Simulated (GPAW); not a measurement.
# ZnGeAs₂: crystal density minus free atoms

ZnGeAs₂, tetragonal, space group I4̄2d (No. 122), with a = 5.765 Å and c = 11.358 Å. Plotted is the PBE density from GPAW (a 450 eV cutoff and 4 × 4 × 4 k-points) minus the superposed densities of free spherical atoms, in a plane that holds the shortest As–Ge distance. The cell and the atoms were relaxed with PBE first. Orange marks more electrons than in the free atoms, purple fewer; grey discs hide the 0.65 Å about each nucleus in or near the plane.

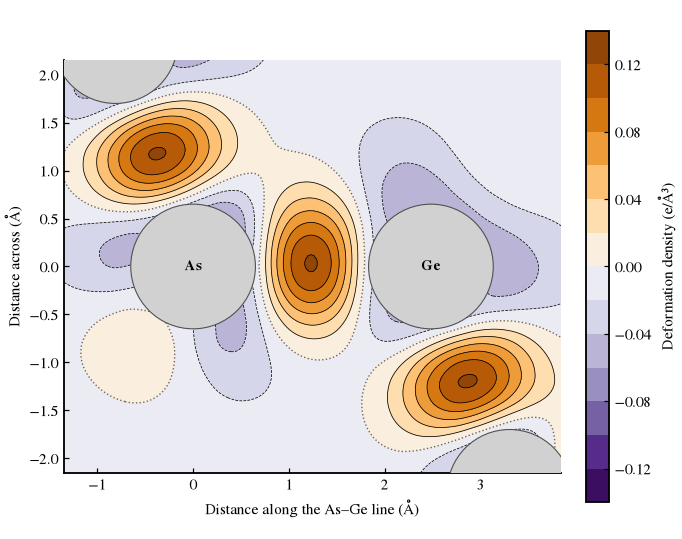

As and Ge are 2.48 Å apart, and the deformation density between them is highest about halfway, at 0.131 e/Å³. This pile-up between the nuclei is the sign of a covalent bond. Counted over the region closer to an atom than to any other, the charges are As −0.12 e, Ge +0.09 e and Zn +0.16 e (positive where electrons were lost). In the whole cell, more than half an ångström from the nuclei, the deformation density runs from −0.075 to 0.133 e/Å³.

Values given without a source come from calculations.

Measured cost: 23 s on 4 MPI ranks of Arm Neoverse V1, shared host (GPAW, SCF and density, PBE, ZnGeAs2, 8 atoms, k-mesh 4×4×4, cutoff 450 eV).
